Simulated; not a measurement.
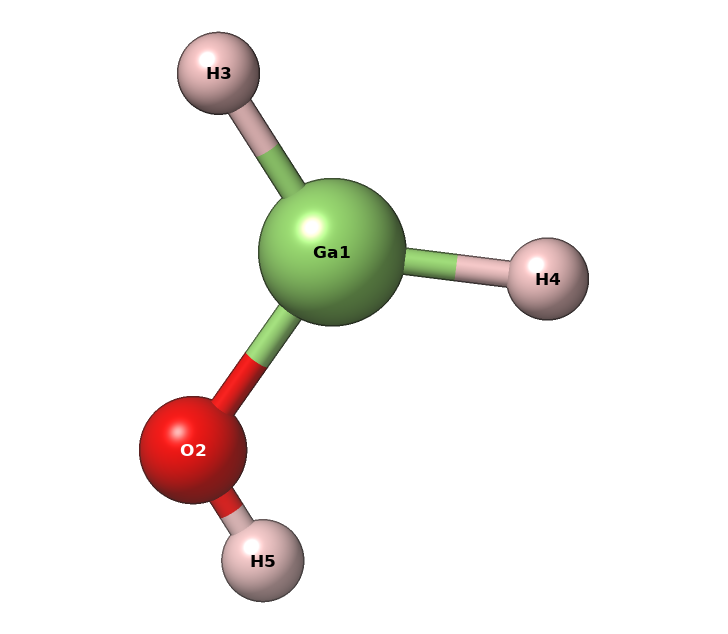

Atoms carry their numbers in the input. The computed structure is the end point of a PBE0-D4/def2-TZVP optimisation.

Estimate the angles O2–Ga1–H3, O2–Ga1–H4, H3–Ga1–H4, Ga1–O2–H5.

```csv
angle,degrees
O2–Ga1–H3,113.8
O2–Ga1–H4,117.5
H3–Ga1–H4,128.7
Ga1–O2–H5,114.1
```

Cost: the PBE0-D4/def2-TZVP relaxation behind this (5 atoms in its input) needed 8.5 s on 4 threads of Intel Xeon at 2.5 GHz. The host was shared with other jobs. The program was a development build.
